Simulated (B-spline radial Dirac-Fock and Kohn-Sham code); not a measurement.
Fr⁺ ([Rn]). Method: independent-particle rates on relativistic LDA orbitals of the hole state (multipoles to L = 3), energies from Dirac–Fock ΔSCF (computed with a B-spline radial atomic code). Widths ruled by Coster–Kronig decay come out up to twice the measured ones in this model.

A figure with this caption is to be made: «X-ray emission lines that fill an N2 (4p1/2) hole, as sticks, on a logarithmic intensity axis.» What will it show?

The strongest line is N2-N4 at 406.0 eV with 74.6 % of the photons, then N2-O1 at 772.4 eV (17 %), N2-O4 at 948.2 eV (4.7 %), N2-P1 at 980.9 eV (3.3 %), N2-N6 at 750.7 eV (0.14 %). The hole has a width of 13.4 eV and a fluorescence yield of 4.01 × 10⁻⁴.

Here it is:

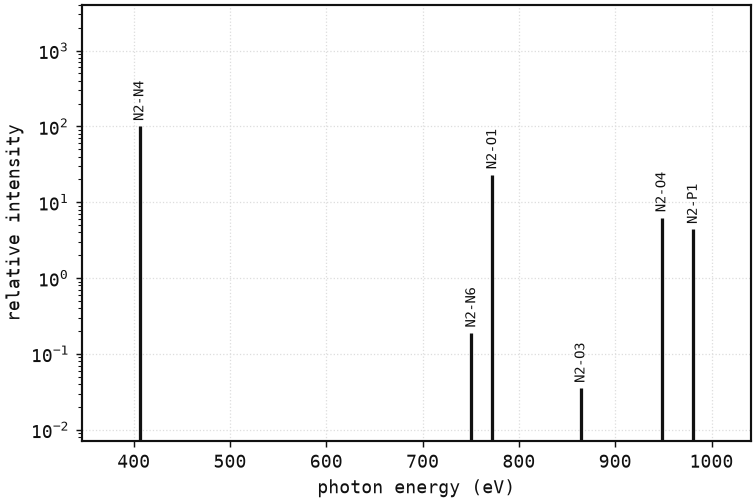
